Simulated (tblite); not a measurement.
**Molecular dynamics, with input and output: C2H6GeO2 (part 1 of 2)**

The run: molecular dynamics of C2H6GeO2, SMILES C1C[O][GeH2][O]1. Method and program: GFN2-xTB Langevin dynamics, gas phase (tblite 0.8.0).

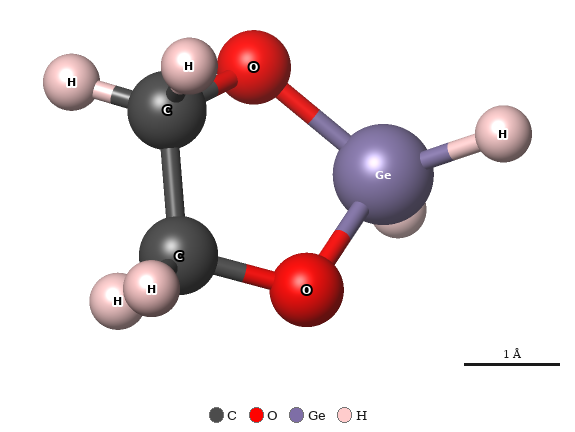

The structure as given in the input (ball-and-stick view, seen at a tilt). Sticks mark near contacts. Bond lengths as drawn: C–C 1.54 Å, C–H 1.09 Å, C–O 1.41 Å, Ge–H 1.50 Å and Ge–O 1.77 to 1.78 Å.

Input:
```
{"job": {"kind": "md", "xc": "GFN2-xTB", "basis": "xTB", "temperature": 300, "steps": 2000, "every": 50}, "charge": 0, "multiplicity": 1}
C     -0.685191     0.784549    -0.547924
C     -1.024181    -0.567413     0.099014
O      0.042544    -0.939417     0.949865
Ge     1.559122    -0.197252     0.402551
O      0.712054     0.844795    -0.758793
H     -1.181033     0.897472    -1.514382
H     -0.991539     1.602045     0.112212
H     -1.157813    -1.329054    -0.675590
H     -1.933528    -0.502626     0.700285
H      2.184286     0.516392     1.570250
H      2.480703    -1.106823    -0.363450
```

The first line tells a small driver script what to run in tblite; the rest is the geometry in Å.

Command:
```bash
OMP_NUM_THREADS=1 python <driver script> task.json out
```

What the program printed:
```
t/fs     T/K      E/eV
    0.0   263.2   -474.19917
   25.0   219.5   -473.99484
   50.0   226.7   -473.94882
   75.0   181.7   -473.93533
  100.0   292.9   -474.01158
  125.0   170.0   -473.85777
  150.0   197.7   -473.97959
  175.0   180.9   -473.95888
  200.0   232.2   -473.91909
  225.0   267.0   -473.97810
  250.0   240.1   -473.87187
  275.0   206.1   -473.67967
  300.0   325.1   -473.81200
  325.0   278.2   -473.81205
  350.0   325.6   -473.89671
  375.0   346.9   -473.87173
  400.0   226.9   -473.71598
  425.0   359.5   -473.88028
  450.0   433.3   -473.90418
  475.0   315.5   -473.84419
  500.0   248.0   -473.85219
  525.0   181.1   -473.60988
  550.0   337.3   -473.86394
  575.0   340.5   -473.78615
  600.0   431.8   -473.89575
  625.0   379.4   -473.86914
  650.0   323.9   -473.83413
  675.0   343.6   -473.97226
  700.0   219.8   -473.86269
  725.0   222.2   -473.92994
  750.0   248.2   -473.89436
  775.0   201.3   -473.88127
  800.0   331.4   -473.96362
  825.0   304.3   -473.86835
  850.0   317.1   -473.76510
  875.0   393.0   -473.91300
  900.0   196.4   -473.87287
  925.0   271.9   -473.93258
  950.0   182.5   -473.79802
  975.0   329.2   -473.84979
 1000.0   417.2   -473.92152
```

Trajectory as extended XYZ (Å, eV, eV/Å), 41 frames, from step=0 to step=40:
```
11
Properties=species:S:1:pos:R:3:forces:R:3 step=0 time_fs=0.0 energy=-474.19917 temperature=263.2
C    -0.6852    0.7845   -0.5479    0.0018  -0.0028   0.0034
C    -1.0242   -0.5674    0.0990   -0.0003   0.0031  -0.0050
O     0.0425   -0.9394    0.9499   -0.0069  -0.0041  -0.0012
Ge    1.5591   -0.1973    0.4026    0.0062   0.0034  -0.0005
O     0.7121    0.8448   -0.7588   -0.0028   0.0020   0.0019
H    -1.1810    0.8975   -1.5144    0.0030  -0.0039   0.0033
H    -0.9915    1.6020    0.1122   -0.0068  -0.0032   0.0006
H    -1.1578   -1.3291   -0.6756   -0.0038   0.0040  -0.0028
H    -1.9335   -0.5026    0.7003    0.0054   0.0027   0.0002
H     2.1843    0.5164    1.5702    0.0040  -0.0004  -0.0083
H     2.4807   -1.1068   -0.3634    0.0002  -0.0007   0.0084
11
Properties=species:S:1:pos:R:3:forces:R:3 step=1 time_fs=25.0 energy=-473.99484 temperature=219.5
C    -0.7539    0.7138   -0.5969    1.4107  -0.5462   0.8053
C    -0.9873   -0.6579    0.0615   -0.4340   0.2580  -0.4383
O    -0.0059   -0.8731    1.0228    1.0272  -0.3014  -0.2604
Ge    1.5661   -0.1988    0.4294   -0.7457  -0.0241  -0.4150
O     0.6677    0.9110   -0.6959   -0.0536  -0.3610   0.0664
H    -1.1965    0.8283   -1.5585   -0.2232  -0.0891  -0.7383
H    -1.1125    1.4531    0.0761   -0.5307   0.8695   0.5239
H    -1.0923   -1.4258   -0.7064    0.6259  -0.2917  -0.1189
H    -1.9110   -0.6862    0.5954   -0.9584   0.2612   0.4382
H     2.3318    0.2768    1.6133   -0.0569   0.3114   0.2040
H     2.4199   -1.0884   -0.4371   -0.0612  -0.0867  -0.0669
11
Properties=species:S:1:pos:R:3:forces:R:3 step=2 time_fs=50.0 energy=-473.94882 temperature=226.7
C    -0.7506    0.6554   -0.5846    0.1881   0.0348   1.1714
C    -0.9756   -0.7373    0.0935   -0.9890   0.2239  -2.4578
O    -0.0243   -0.8941    1.0405    1.2472  -0.6194   1.1178
Ge    1.5329   -0.2043    0.4737   -0.2846   0.6461  -0.0061
O     0.6628    0.9211   -0.6225   -0.6454  -0.6016  -0.2648
H    -1.2078    0.7034   -1.5693    0.2030   0.0958  -0.0433
H    -1.1706    1.3954    0.1020   -0.2496   0.2071  -0.2918
H    -0.9044   -1.4627   -0.7661    0.1362   0.0595   0.7054
H    -1.9847   -0.8685    0.5176    0.3071   0.3277   0.0336
H     2.0923    0.6188    1.6378    0.0624  -0.4645  -0.3310
H     2.3486   -1.1026   -0.4498    0.0246   0.0906   0.3665
11
Properties=species:S:1:pos:R:3:forces:R:3 step=3 time_fs=75.0 energy=-473.93533 temperature=181.7
C    -0.7074    0.5897   -0.5953   -2.5418   0.3570   0.9633
C    -0.9837   -0.7828    0.0680   -1.0688  -0.0437  -0.5146
O     0.0184   -1.0154    1.0381   -1.0602  -0.2648  -0.1080
Ge    1.4385   -0.1904    0.5310    1.3852  -0.4905   0.2671
O     0.6231    0.8056   -0.6267    1.8913   0.5113  -0.7502
H    -1.1557    0.6397   -1.6012    0.1827  -0.0275   0.2291
H    -1.1769    1.3778    0.0500    0.0012  -0.3172  -0.4760
H    -0.9276   -1.4967   -0.7751   -0.0004  -0.2151   0.5598
H    -2.0211   -0.8330    0.5232    1.1812   0.0345  -0.3136
H     2.0785    0.4652    1.6815    0.0629   0.4674   0.4690
H     2.4572   -1.1369   -0.0486   -0.0334  -0.0115  -0.3260
11
Properties=species:S:1:pos:R:3:forces:R:3 step=4 time_fs=100.0 energy=-474.01158 temperature=292.9
C    -0.7417    0.4870   -0.6172   -1.3521   0.5332  -0.4126
C    -1.0768   -0.8682    0.0570    1.1790   0.5257  -0.9857
O    -0.0621   -1.1096    1.0105    0.0594   0.1329  -0.0803
Ge    1.4437   -0.1856    0.5859   -0.4308   0.1858   0.4415
O     0.6202    0.7505   -0.7002    0.3853  -0.3840   0.6434
H    -1.1073    0.5183   -1.6553   -0.2086  -0.0250   0.2374
H    -1.2865    1.2631   -0.0228    0.5166  -0.1849  -0.4053
H    -1.0939   -1.6576   -0.7051    0.0573  -0.0565   0.1646
H    -2.0535   -0.7484    0.4731   -0.5015  -0.3067   0.7164
H     1.7747    0.6506    1.8554    0.0719  -0.4136  -0.5316
H     2.4453   -1.0088   -0.1661    0.2235  -0.0067   0.2122
11
Properties=species:S:1:pos:R:3:forces:R:3 step=5 time_fs=125.0 energy=-473.85777 temperature=170.0
C    -0.8875    0.4720   -0.6959    2.9245  -0.9100   0.5404
C    -1.1060   -0.8991    0.0311    0.6972   0.6474  -1.5370
O    -0.0721   -1.1519    0.9263    0.4758   0.0543   0.6602
Ge    1.4356   -0.1927    0.5928   -0.7516  -0.6345  -0.5691
O     0.6332    0.6369   -0.7104   -2.1430   0.4828  -0.2591
H    -1.1316    0.4376   -1.7342   -0.3565  -0.0327  -0.5590
H    -1.3684    1.3000   -0.1998    0.1635   0.2010   0.2443
H    -1.0790   -1.6789   -0.7493   -0.3129   0.0743   0.2338
H    -2.0521   -0.8450    0.5193   -0.6373  -0.2867   0.5587
H     1.7510    0.6622    1.7166    0.0777   0.5980   0.8874
H     2.6725   -0.9039    0.1271   -0.1375  -0.1940  -0.2005
11
Properties=species:S:1:pos:R:3:forces:R:3 step=6 time_fs=150.0 energy=-473.97959 temperature=197.7
C    -0.8091    0.3758   -0.7178    1.2391  -0.2886  -0.3616
C    -1.0781   -0.9661    0.0236   -0.7031   0.7503  -0.9729
O    -0.0359   -1.2557    0.8820    0.3774  -0.1223   0.5557
Ge    1.3629   -0.2087    0.6195    0.4274   0.2715   0.2204
O     0.6326    0.5536   -0.8072   -1.1644   0.0867   0.4135
H    -1.1817    0.4368   -1.7565   -0.0011  -0.1462   0.5891
H    -1.2637    1.1244   -0.0748    0.1681   0.5317  -0.2715
H    -1.2087   -1.7838   -0.6948   -0.1652   0.0267   0.1752
H    -1.9892   -0.7250    0.5811   -0.1262  -0.7946   0.1114
H     1.5760    0.6806    1.9025   -0.0680  -0.3603  -0.6227
H     2.5664   -0.9416    0.0887    0.0160   0.0450   0.1632
11
Properties=species:S:1:pos:R:3:forces:R:3 step=7 time_fs=175.0 energy=-473.95888 temperature=180.9
C    -0.7629    0.3527   -0.7163   -0.7244   0.3809   0.1112
C    -1.0962   -0.9838   -0.0309    0.5762   0.2701   0.2029
O    -0.0086   -1.3618    0.8707   -1.4030   0.3890  -0.7908
Ge    1.3155   -0.2423    0.6379    0.5878   0.3632   0.6468
O     0.6148    0.5051   -0.7899    0.4537   0.3016  -0.0863
H    -1.1460    0.3969   -1.7464   -0.0862  -0.0458   0.2512
H    -1.2739    1.1419   -0.1071    0.6072  -0.1077  -0.4680
H    -1.1577   -1.7201   -0.8198   -0.2672  -0.5554   0.1627
H    -2.0435   -0.7858    0.4857    0.2835  -0.8017   0.1688
H     1.2960    0.7827    1.7771    0.1332  -0.2122  -0.1237
H     2.6566   -0.8801    0.3836   -0.1608   0.0180  -0.0749
11
Properties=species:S:1:pos:R:3:forces:R:3 step=8 time_fs=200.0 energy=-473.91909 temperature=232.2
C    -0.8270    0.2942   -0.7581   -0.0466  -0.0757   0.3262
C    -1.1681   -1.0647   -0.0578    0.7802   0.6736  -0.6940
O    -0.0682   -1.3521    0.7841   -0.3765  -0.3986   0.7317
Ge    1.3220   -0.2610    0.6634    0.1953  -0.7263  -1.2534
O     0.5828    0.4814   -0.8000   -0.5144   0.2427   0.7323
H    -1.1223    0.2239   -1.7843   -0.3965   0.1857  -0.6802
H    -1.3727    1.1158   -0.2716    0.3929   0.0213  -0.0030
H    -1.1557   -1.7576   -0.9257   -0.4285  -0.2944   0.9283
H    -2.1223   -1.0359    0.5307    0.8412  -0.1270  -0.6484
H     1.5749    0.6182    1.8314   -0.0939   0.2260   0.3203
H     2.5516   -1.0429    0.1667   -0.3531   0.2726   0.2403
11
Properties=species:S:1:pos:R:3:forces:R:3 step=9 time_fs=225.0 energy=-473.97810 temperature=267.0
C    -0.8382    0.2197   -0.8629    0.6498   0.3824   0.1810
C    -1.0954   -1.1164   -0.1393   -0.7734   0.4766  -0.4373
O    -0.1026   -1.3458    0.7995    0.6567  -0.4493   0.3742
Ge    1.3514   -0.2873    0.6468   -1.2839   0.5901   0.3727
O     0.5535    0.5653   -0.7012   -0.6953   0.1272  -0.1345
H    -1.0598    0.2408   -1.9419    0.1520  -0.3067   0.3656
H    -1.5058    0.9312   -0.3700    0.3772   0.5075  -0.0884
H    -1.2493   -1.8950   -0.8824    0.5819  -0.5367   0.0027
H    -2.0484   -1.0308    0.3870   -0.1346  -0.0258   0.1931
H     1.5584    0.5806    1.9455   -0.1275  -0.4453  -0.6173
H     2.5251   -0.9952    0.1466    0.5971  -0.3200  -0.2118
11
Properties=species:S:1:pos:R:3:forces:R:3 step=10 time_fs=250.0 energy=-473.87187 temperature=240.1
C    -0.7380    0.1824   -0.9785    0.1440  -0.0627   1.4881
C    -0.9815   -1.1139   -0.1548   -0.7976  -1.3688  -1.5930
O    -0.0983   -1.3544    0.9133    0.2322   0.4246  -0.9975
Ge    1.3173   -0.3297    0.6264    1.0463  -0.3486   0.1732
O     0.5600    0.6133   -0.6247    0.0257   0.5277  -0.6118
H    -0.8229    0.1147   -2.0639    0.0495  -0.3862   0.1485
H    -1.4996    0.8726   -0.6023    0.2354   0.5104  -0.2386
H    -1.0136   -1.9484   -0.9161    0.3792   0.2366   0.8471
H    -1.9587   -1.0788    0.2789   -0.7995   0.0327   0.2852
H     1.4805    0.5035    1.8523    0.2284   0.0707   0.1657
H     2.6345   -1.0415    0.0708   -0.7435   0.3635   0.3330
11
Properties=species:S:1:pos:R:3:forces:R:3 step=11 time_fs=275.0 energy=-473.67967 temperature=206.1
C    -0.6339    0.0643   -0.9738   -1.1323  -0.3568  -1.2524
C    -1.0584   -1.2218   -0.1305    1.8010   0.7577  -1.5237
O    -0.1437   -1.2376    0.9361   -0.4261  -0.8026   0.5635
Ge    1.3395   -0.3562    0.6180   -0.8666   0.8970   0.2080
O     0.5861    0.6779   -0.6281   -0.4740  -0.6301   0.8267
H    -0.4860   -0.2942   -2.0246   -0.5622   0.5159   0.5262
H    -1.4726    0.7773   -0.8845    0.4956   0.0674  -0.3161
H    -0.9724   -2.0474   -0.8841    0.3336   0.0234   0.9667
H    -2.0719   -1.2509    0.2119   -0.4620   0.4609   0.4337
H     1.9232    0.3796    1.7517   -0.0641   0.2155   0.3722
H     2.2024   -1.2772   -0.0166    1.3570  -1.1484  -0.8048
11
Properties=species:S:1:pos:R:3:forces:R:3 step=12 time_fs=300.0 energy=-473.81200 temperature=325.1
C    -0.5839    0.0071   -1.0825   -2.2966  -0.8018   0.2919
C    -1.0539   -1.1446   -0.0968   -0.3094   0.2927  -0.0907
O    -0.1550   -1.2558    1.0140   -0.1327  -0.0755  -1.1282
Ge    1.4021   -0.3766    0.6288   -0.1264  -0.2230   0.8904
O     0.5516    0.5191   -0.5808    1.7620   1.6073  -0.3044
H    -0.4288   -0.4226   -2.0798   -0.1379   0.1149  -0.0154
H    -1.3999    0.7936   -1.1213    0.8550  -0.5856  -0.0944
H    -1.1399   -2.0489   -0.6984    0.4169  -0.4153   0.2472
H    -2.0803   -0.9586    0.2622    0.4545   0.1796   0.2648
H     1.6420    0.6603    1.7383    0.1583  -0.4462  -0.2938
H     2.6456   -1.2409    0.1400   -0.6437   0.3529   0.2326
11
Properties=species:S:1:pos:R:3:forces:R:3 step=13 time_fs=325.0 energy=-473.81205 temperature=278.2
C    -0.6117   -0.1212   -1.0720    1.0106   0.5597  -0.4081
C    -1.0600   -1.1649   -0.0668   -0.2623   2.6701   2.1262
O    -0.0586   -1.3004    0.9183   -0.1329  -0.7733   0.4513
Ge    1.4005   -0.3588    0.7154    0.2009  -0.5613  -1.5426
O     0.6415    0.5186   -0.6987   -0.7854  -0.8937   0.2102
H    -0.4905   -0.5870   -2.0398    0.2062   0.0024  -0.4551
H    -1.3865    0.6361   -1.1261    0.1257   0.3828  -0.2129
H    -1.3758   -2.0831   -0.4136   -0.1177  -1.9576  -1.1168
H    -1.9665   -0.7066    0.4126    0.4656  -0.4489   0.1843
H     1.6535    0.4813    1.8750    0.0587   0.5422   0.6165
H     2.6804   -1.2405    0.3168   -0.7692   0.4776   0.1470
11
Properties=species:S:1:pos:R:3:forces:R:3 step=14 time_fs=350.0 energy=-473.89671 temperature=325.6
C    -0.5462   -0.1657   -1.1311    1.8692  -0.3009   0.9883
C    -0.9978   -1.1001    0.0071   -1.1915   0.5296   0.7206
O     0.0230   -1.4754    0.9334   -0.3888   1.1008  -0.6743
Ge    1.3782   -0.3235    0.7518   -0.0526   0.5561   0.7660
O     0.7026    0.4296   -0.6800   -0.8304   0.3351  -0.4565
H    -0.2872   -0.7663   -1.9873    0.0291  -0.2372  -0.5235
H    -1.2570    0.5896   -1.4391   -0.0810   0.2344   0.3491
H    -1.3216   -2.0134   -0.4252   -0.5328  -0.9473  -0.3961
H    -1.8927   -0.6255    0.5122    0.9444  -0.4077  -0.0339
H     1.6418    0.7635    1.9114   -0.2615  -0.6766  -0.7064
H     2.5485   -1.1543    0.4154    0.4959  -0.1863  -0.0334
11
Properties=species:S:1:pos:R:3:forces:R:3 step=15 time_fs=375.0 energy=-473.87173 temperature=346.9
C    -0.4966   -0.2567   -1.0358    0.0576  -0.4748  -0.6065
C    -1.0169   -1.1086    0.1721   -0.4591  -0.9298  -1.5173
O     0.0923   -1.4730    0.9286   -0.2354  -0.2457   0.7616
Ge    1.3790   -0.3262    0.7683    1.5411  -1.0230  -0.3676
O     0.7465    0.3567   -0.6924   -0.6423  -0.1097  -0.5177
H    -0.3493   -0.9524   -1.8915    0.0941   0.4516   0.2783
H    -1.1643    0.5569   -1.3652    0.0097  -0.4101   0.3297
H    -1.4525   -2.1207   -0.1423    0.1664   1.4013   0.0027
H    -1.7978   -0.5237    0.6595    0.2104  -0.0991   0.5742
H     1.2822    0.6477    1.8037    0.0629   1.1297   1.1444
H     2.7857   -1.0390    0.7020   -0.8054   0.3096  -0.0817
11
Properties=species:S:1:pos:R:3:forces:R:3 step=16 time_fs=400.0 energy=-473.71598 temperature=226.9
C    -0.4691   -0.3352   -1.0517   -1.4306  -0.4116  -0.7493
C    -0.9833   -1.0922    0.2221   -1.5569   0.5544  -1.1253
O     0.0841   -1.5487    0.9287    1.5377   0.0549   0.9035
Ge    1.4664   -0.3403    0.8047   -1.1724   0.4263   0.1987
O     0.7125    0.2994   -0.7440    1.4849  -0.0663   0.8313
H    -0.4283   -1.0324   -1.9387    0.4688   0.4983   0.7530
H    -1.1226    0.5109   -1.3376   -0.4036  -0.6001   0.0779
H    -1.6962   -1.9527    0.0465    0.7712   0.8286  -0.1992
H    -1.5261   -0.3012    0.7542   -0.2222  -0.1930   0.4164
H     1.7288    0.6795    2.0614   -0.4199  -0.5323  -0.9260
H     2.6453   -1.1106    0.4856    0.9429  -0.5592  -0.1811
11
Properties=species:S:1:pos:R:3:forces:R:3 step=17 time_fs=425.0 energy=-473.88028 temperature=359.5
C    -0.4312   -0.3616   -1.0061    0.6090  -1.1723  -1.5923
C    -1.0007   -1.0893    0.2020   -0.1638  -0.2190  -0.0381
O     0.0868   -1.4695    1.0134    0.2447  -0.1067   0.2719
Ge    1.5412   -0.4129    0.7913   -0.6066  -1.0105  -0.5962
O     0.7309    0.3024   -0.6150    0.5377   0.3336  -0.3302
H    -0.2007   -1.2126   -1.7134    0.2166   0.7573   0.1499
H    -1.0009    0.3665   -1.6018   -0.4113  -0.2492   0.7167
H    -1.5477   -2.0027   -0.1137    0.2372   0.4667   0.2770
H    -1.6420   -0.4313    0.7544   -0.5922   0.3252   0.4474
H     1.6496    0.8295    1.5447    0.2923   0.4498   0.7067
H     2.7112   -1.4203    0.6840   -0.3635   0.4251  -0.0128
11
Properties=species:S:1:pos:R:3:forces:R:3 step=18 time_fs=450.0 energy=-473.90418 temperature=433.3
C    -0.3447   -0.4406   -0.9969    2.3525  -0.2097  -1.0497
C    -0.9079   -1.0947    0.2172    0.0160  -0.1565   0.8747
O     0.1372   -1.4542    1.1582   -1.2122   0.1599  -1.0571
Ge    1.5343   -0.5012    0.7682    0.6666  -0.0462   0.3546
O     0.8129    0.3595   -0.5895   -1.0040  -0.1728  -0.1150
H     0.1067   -1.2286   -1.6443   -0.4991   0.2887   0.0438
H    -1.0389    0.1503   -1.6003    0.1353   0.0973   0.4083
H    -1.4521   -1.9781   -0.0687   -0.2576  -0.4638   0.0916
H    -1.5673   -0.3736    0.6663   -0.4447   0.1583   0.6341
H     1.9489    0.2482    1.9739   -0.0402   0.5660   0.1650
H     2.6339   -1.4376    0.4222    0.2873  -0.2213  -0.3503
11
Properties=species:S:1:pos:R:3:forces:R:3 step=19 time_fs=475.0 energy=-473.84419 temperature=315.5
C    -0.2299   -0.4734   -1.0282    0.9239   0.6210  -0.2620
C    -0.8776   -1.1224    0.2151    0.4570   1.4022  -0.8133
O     0.1071   -1.4792    1.1420    0.1167   0.1676  -0.0043
Ge    1.5673   -0.5574    0.7632    1.0853   1.3087   0.6960
O     0.9024    0.3885   -0.5994   -1.7083  -1.6457  -0.1191
H     0.1661   -1.2054   -1.7512   -0.0726  -0.0200   0.3995
H    -0.9825    0.1110   -1.5625    0.2334   0.3016   0.0968
H    -1.4115   -1.9800   -0.0927   -0.6815  -1.0353  -0.1880
H    -1.5662   -0.3487    0.5712    0.0021  -0.2406   0.5684
H     2.0180    0.5998    1.8019   -0.2569  -0.9381  -0.5615
H     2.6634   -1.5018    0.2835   -0.0990   0.0786   0.1875
11
Properties=species:S:1:pos:R:3:forces:R:3 step=20 time_fs=500.0 energy=-473.85219 temperature=248.0
C    -0.2143   -0.4546   -1.0619   -0.3205  -0.1302   0.4216
C    -0.8817   -1.0392    0.2206   -1.4446  -0.9016  -1.5120
O     0.1234   -1.4938    1.0702    0.0489   0.3092   0.2707
Ge    1.6473   -0.5837    0.7609    0.2824  -2.2168  -0.3880
O     0.9104    0.2123   -0.5848    0.8212   0.9413  -0.7362
H     0.0783   -1.2228   -1.7805    0.0285  -0.4145   0.2297
H    -0.8323    0.2332   -1.6348   -0.2470   0.3166   0.3142
H    -1.4699   -1.9468   -0.1432    0.3162   0.9202   0.7202
H    -1.5947   -0.2863    0.6757    0.8796  -0.7255  -0.2488
H     2.0052    0.4113    1.7165    0.3584   1.0541   0.9474
H     2.7698   -1.7483    0.5766   -0.7232   0.8473  -0.0188
```

Cost: the tblite run behind this (11 atoms in its input) took 24 s on one thread of Intel Xeon at 2.5 GHz, with a peak memory of 0.18 GiB. The host was shared with other jobs, which can slow a run.
